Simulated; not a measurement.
# C$_{2}$H$_{5}$NO: geometry relaxation

The run: geometry relaxation of C$_{2}$H$_{5}$NO (Acetaldoxime), SMILES CC=NO. Method and program: PBE/def2-SVP, RKS.

The geometry comes from this level: PBE0-D4/def2-TZVP. Figures and captions count atoms from 1; the log counts them from 0 in places.

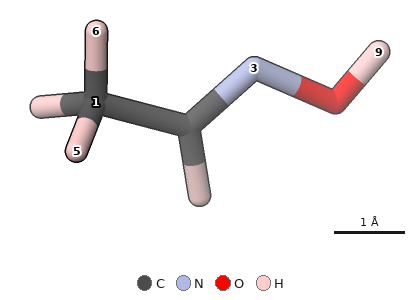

Fig. 1: The starting structure (stick view, seen at a tilt; atoms are numbered from 1 in the order of the input). Bond lengths as drawn: C–C 1.48 Å, C–H 1.09 Å, C–N 1.27 Å, H–O 0.96 Å and N–O 1.39 Å.

### Summary

- outcome: converged
- total energy: −208.732412 hartree
- basis functions: 81
- largest force: 0.002 eV/Å
- SCF solution under orbital rotations: stable
- HOMO: −5.70 eV
- LUMO: −0.79 eV
- dipole moment: 0.30 D
- hardware: 1 thread of Arm Neoverse V2, 112 GiB of memory available, shared host
- wall time: 11 s
- peak memory: 0.12 GiB

### The input
```yaml
crystal:
  periodic: [false, false, false]
  atoms:
    - {symbol: C, position_ang: [-0.999280, 0.587920, 0.688160]}
    - {symbol: C, position_ang: [-0.158930, -0.219510, -0.230580]}
    - {symbol: N, position_ang: [1.101880, -0.122630, -0.187900]}
    - {symbol: O, position_ang: [1.712900, -0.949740, -1.116540]}
    - {symbol: H, position_ang: [-1.619700, -0.060530, 1.313900]}
    - {symbol: H, position_ang: [-0.373670, 1.207730, 1.329990]}
    - {symbol: H, position_ang: [-1.679180, 1.232480, 0.123170]}
    - {symbol: H, position_ang: [-0.631750, -0.898110, -0.944170]}
    - {symbol: H, position_ang: [2.647720, -0.777630, -0.976020]}
basis:
  gaussian:
    orbitals: def2-SVP
total_charge: 0
hamiltonian:
  xc: {name: PBE}
relax:
  f_tol: 0.002
output: {orbitals: {seedname: orbitals}}
```

Command:
```bash
dft run job.yaml --threads 1 --pin off --max-ram 3480MiB --events-out events.jsonl --progress --plain --runs-dir runs
```

### The program's output
```
The last accepted step is kept in runs//last_step.txt (removed where the run ends without a failure and the disk answers)
Functional definition: PBE
  name "PBE"
  parameter kappa = 0.804
  parameter beta = 0.06672455060314922
  exchange = pbe_x(kappa = kappa, mu = beta*pi^2/3)
  correlation = pbe_c(beta = beta)
921 factors; their error is unknown
mean field evaluation 1: about -5672.4599 eV, gradient 5.6e1 eV
mean field evaluation 2: about -5666.5474 eV, gradient 7.3e1 eV
mean field evaluation 4: about -5679.7363 eV, gradient 8.5e0 eV
mean field evaluation 8: about -5679.8516 eV, gradient 2.8e-1 eV
mean field -5679.85175868 eV, -208.7307021898 hartree, gradient 5.6e-5 eV, S^2 0.000000; 0 other end points of the search recorded, 0 dependent functions left out
the calculation of the forces begins
reference -5679.85178673 eV, -208.7307032203 hartree; 16, 16 occupied and 65, 65 virtual orbitals, 921 factors
relax step   1: F+E_penalty+E_count = -5679.85175868 eV  Δ(F+E_penalty+E_count) = +0.000e0 eV  max|allowed force component| = 1.383e0 eV/Å  Δτ_max = 0.0000 Å  (25 SCF iters, accepted)
these checks for a lower state are left out or cut short: starts, cluster_reference, orbital_swaps, neighbouring_geometries, increment
921 factors; their error is unknown
mean field evaluation 16: about -5679.9331 eV, gradient 1.6e0 eV
mean field -5679.89476111 eV, -208.7322825000 hartree, gradient 2.6e-5 eV, S^2 0.000000; 0 other end points of the search recorded, 0 dependent functions left out
the calculation of the forces begins
reference -5679.89478929 eV, -208.7322835353 hartree; 16, 16 occupied and 65, 65 virtual orbitals, 921 factors
relax step   2: F+E_penalty+E_count = -5679.89476111 eV  Δ(F+E_penalty+E_count) = -4.300e-2 eV  max|allowed force component| = 3.245e-1 eV/Å  Δτ_max = 0.0249 Å  (32 SCF iters, accepted)
these checks for a lower state are left out or cut short: starts, cluster_reference, orbital_swaps, neighbouring_geometries, increment
921 factors; their error is unknown
mean field -5679.89816578 eV, -208.7324076192 hartree, gradient 2.6e-5 eV, S^2 0.000000; 0 other end points of the search recorded, 0 dependent functions left out
the calculation of the forces begins
reference -5679.89819398 eV, -208.7324086556 hartree; 16, 16 occupied and 65, 65 virtual orbitals, 921 factors
relax step   3: F+E_penalty+E_count = -5679.89816578 eV  Δ(F+E_penalty+E_count) = -3.405e-3 eV  max|allowed force component| = 4.428e-2 eV/Å  Δτ_max = 0.0083 Å  (33 SCF iters, accepted)
these checks for a lower state are left out or cut short: starts, cluster_reference, orbital_swaps, neighbouring_geometries, increment
921 factors; their error is unknown
mean field evaluation 32: about -5679.8982 eV, gradient 2.8e-5 eV
mean field -5679.89823118 eV, -208.7324100227 hartree, gradient 7.9e-6 eV, S^2 0.000000; 0 other end points of the search recorded, 0 dependent functions left out
the calculation of the forces begins
reference -5679.89825939 eV, -208.7324110591 hartree; 16, 16 occupied and 65, 65 virtual orbitals, 921 factors
relax step   4: F+E_penalty+E_count = -5679.89823118 eV  Δ(F+E_penalty+E_count) = -6.540e-5 eV  max|allowed force component| = 2.141e-2 eV/Å  Δτ_max = 0.0012 Å  (24 SCF iters, accepted)
these checks for a lower state are left out or cut short: starts, cluster_reference, orbital_swaps, neighbouring_geometries, increment
921 factors; their error is unknown
mean field -5679.89825245 eV, -208.7324108044 hartree, gradient 7.6e-6 eV, S^2 0.000000; 0 other end points of the search recorded, 0 dependent functions left out
the calculation of the forces begins
reference -5679.89828065 eV, -208.7324118407 hartree; 16, 16 occupied and 65, 65 virtual orbitals, 921 factors
relax step   5: F+E_penalty+E_count = -5679.89825245 eV  Δ(F+E_penalty+E_count) = -2.127e-5 eV  max|allowed force component| = 1.746e-3 eV/Å  Δτ_max = 0.0012 Å  (23 SCF iters, accepted)
```

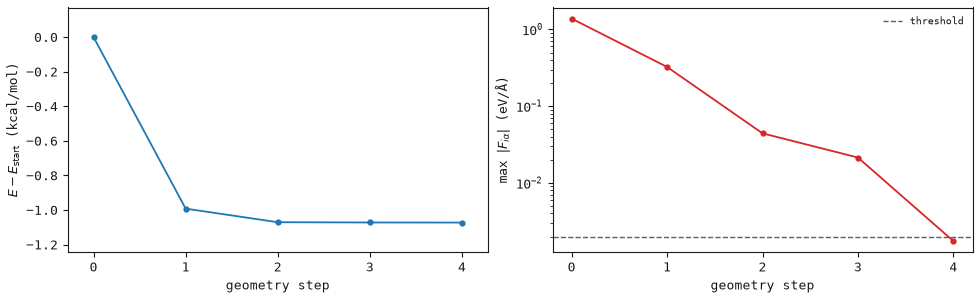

Fig. 2: Progress of the relaxation, step by step (the first geometry is step 0 here and step 1 in the log).

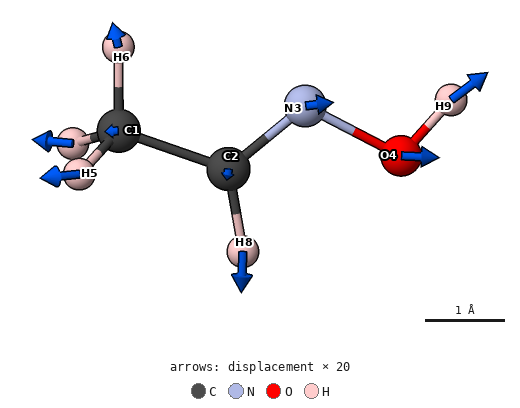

Fig. 3: The starting structure with the displacements as blue arrows, magnified 20 times (ball-and-stick view, seen at a tilt). The two geometries are laid on each other by the best rigid fit. The energy falls by 1.07 kcal/mol in 4 geometry steps. The largest force component goes from 1.4 to 0.0017 eV/Å. The atom that moves furthest after the best rigid fit is H9 (0.030 Å). By element the largest moves are H 0.030 Å, O 0.025 Å, N 0.019 Å, C 0.009 Å. Among the contacts that change: C2–N3 1.265 → 1.287 Å, C1–H5 1.094 → 1.111 Å, O4–H9 0.961 → 0.975 Å, C1–C2 1.484 → 1.494 Å. (Atoms are counted from 1 in the order of the input.)

```
921 factors; their error is unknown
mean field -5679.89825245 eV, -208.7324108044 hartree, gradient 7.6e-6 eV, S^2 0.000000; 1 other end points of the search recorded, 0 dependent functions left out
the calculation of the forces begins
reference -5679.89828065 eV, -208.7324118407 hartree; 16, 16 occupied and 65, 65 virtual orbitals, 921 factors
Total energy: -5679.89828065 eV, -208.7324118407 hartree
Atom 0 at    -1.007225     0.591120     0.692048 Å, force    -0.000919     0.000806     0.000804 eV/Å
Atom 1 at    -0.164464    -0.223586    -0.234646 Å, force     0.001746    -0.000474    -0.000916 eV/Å
Atom 2 at     1.118379    -0.128242    -0.194910 Å, force     0.000038    -0.000631    -0.000251 eV/Å
Atom 3 at     1.732389    -0.959855    -1.128487 Å, force    -0.000779    -0.000065    -0.000261 eV/Å
Atom 4 at    -1.640450    -0.059109     1.333233 Å, force     0.000463     0.000327    -0.000455 eV/Å
Atom 5 at    -0.367256     1.218484     1.341468 Å, force    -0.000347    -0.000521    -0.000530 eV/Å
Atom 6 at    -1.700508     1.250706     0.127077 Å, force     0.000463    -0.000415     0.000292 eV/Å
Atom 7 at    -0.648531    -0.913331    -0.959702 Å, force     0.000162     0.000294     0.000570 eV/Å
Atom 8 at     2.677655    -0.776207    -0.976070 Å, force    -0.000826     0.000678     0.000749 eV/Å
Dipole moment:    -0.048035     0.025879     0.030488 e Å
```

### Trajectory as extended XYZ (Å, eV, eV/Å), 5 frames, from step=1 to step=5
```
9
Properties=species:S:1:pos:R:3:forces:R:3 step=1 energy=-5679.85176
C    -0.9993    0.5879    0.6882    0.0851  -0.1623  -0.1802
C    -0.1589   -0.2195   -0.2306   -0.9684   0.1816   0.2454
N     1.1019   -0.1226   -0.1879    1.3829   0.1752   0.1216
O     1.7129   -0.9497   -1.1165   -0.4660  -0.3069  -0.3102
H    -1.6197   -0.0605    1.3139   -0.3497  -0.2988   0.3380
H    -0.3737    1.2077    1.3300    0.3266   0.3245   0.3361
H    -1.6792    1.2325    0.1232   -0.3793   0.3435  -0.2535
H    -0.6318   -0.8981   -0.9442   -0.3013  -0.4045  -0.4243
H     2.6477   -0.7776   -0.9760    0.6701   0.1477   0.1271
9
Properties=species:S:1:pos:R:3:forces:R:3 step=2 energy=-5679.89476
C    -1.0065    0.5907    0.6915    0.0603  -0.0504  -0.0576
C    -0.1623   -0.2213   -0.2324   -0.2088   0.0298   0.0428
N     1.1155   -0.1274   -0.1938    0.3245   0.0905   0.0821
O     1.7287   -0.9565   -1.1247   -0.1568  -0.1257  -0.1287
H    -1.6359   -0.0598    1.3275   -0.0957  -0.0837   0.0953
H    -0.3711    1.2161    1.3390    0.0873   0.0943   0.0980
H    -1.6959    1.2452    0.1258   -0.1040   0.0970  -0.0710
H    -0.6448   -0.9074   -0.9536   -0.0791  -0.1151  -0.1211
H     2.6723   -0.7796   -0.9794    0.1723   0.0633   0.0602
9
Properties=species:S:1:pos:R:3:forces:R:3 step=3 energy=-5679.89817
C    -1.0074    0.5913    0.6923    0.0103  -0.0016  -0.0023
C    -0.1637   -0.2230   -0.2341   -0.0256  -0.0084  -0.0078
N     1.1189   -0.1285   -0.1952    0.0116   0.0358   0.0383
O     1.7320   -0.9590   -1.1275    0.0079  -0.0404  -0.0443
H    -1.6404   -0.0598    1.3326   -0.0023   0.0003   0.0026
H    -0.3685    1.2192    1.3422   -0.0001  -0.0001  -0.0001
H    -1.7006    1.2501    0.1264   -0.0023   0.0026   0.0006
H    -0.6486   -0.9126   -0.9589    0.0029   0.0003   0.0003
H     2.6781   -0.7778   -0.9778   -0.0023   0.0115   0.0126
9
Properties=species:S:1:pos:R:3:forces:R:3 step=4 energy=-5679.89823
C    -1.0073    0.5912    0.6921    0.0025   0.0003   0.0003
C    -0.1641   -0.2234   -0.2344   -0.0024  -0.0041  -0.0043
N     1.1188   -0.1285   -0.1951   -0.0073   0.0172   0.0189
O     1.7323   -0.9594   -1.1281    0.0079  -0.0194  -0.0214
H    -1.6405   -0.0594    1.3331    0.0012   0.0017  -0.0011
H    -0.3679    1.2189    1.3419   -0.0009  -0.0016  -0.0017
H    -1.7006    1.2505    0.1268    0.0014  -0.0012   0.0016
H    -0.6487   -0.9131   -0.9594    0.0029   0.0022   0.0022
H     2.6780   -0.7769   -0.9769   -0.0052   0.0049   0.0056
9
Properties=species:S:1:pos:R:3:forces:R:3 step=5 energy=-5679.89825
C    -1.0072    0.5911    0.6920   -0.0009   0.0008   0.0008
C    -0.1645   -0.2236   -0.2346    0.0017  -0.0005  -0.0009
N     1.1184   -0.1282   -0.1949    0.0000  -0.0006  -0.0003
O     1.7324   -0.9599   -1.1285   -0.0008  -0.0001  -0.0003
H    -1.6404   -0.0591    1.3332    0.0005   0.0003  -0.0005
H    -0.3673    1.2185    1.3415   -0.0003  -0.0005  -0.0005
H    -1.7005    1.2507    0.1271    0.0005  -0.0004   0.0003
H    -0.6485   -0.9133   -0.9597    0.0002   0.0003   0.0006
H     2.6777   -0.7762   -0.9761   -0.0008   0.0007   0.0007
```

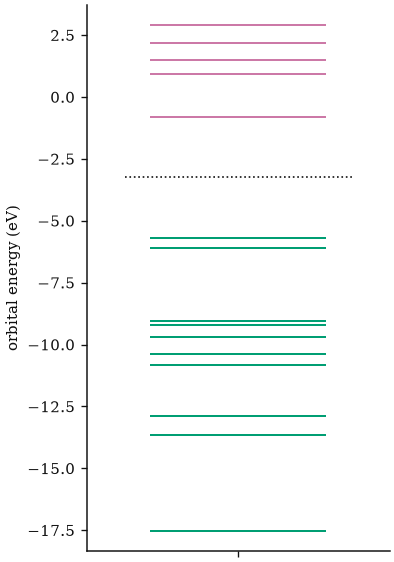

Fig. 4: Orbital energies near the frontier; the dotted line parts filled from empty levels, and levels within 0.02 eV of each other stand side by side. Highest filled −5.70 eV, lowest empty −0.79 eV, 4.91 eV apart.

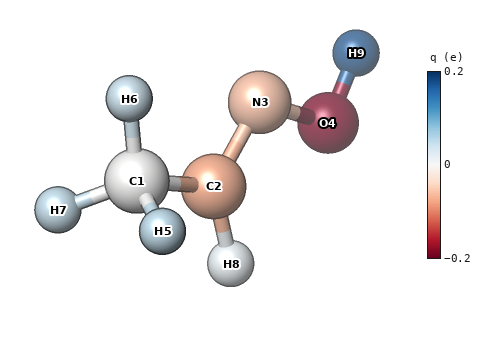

Fig. 5: Mulliken charges, as the colour of each atom (ball-and-stick view, seen at a tilt; atoms are numbered from 1 in the order of the input). By element: C −0.08 to 0.00, N −0.06, O −0.19 and H +0.02 to +0.18 e.
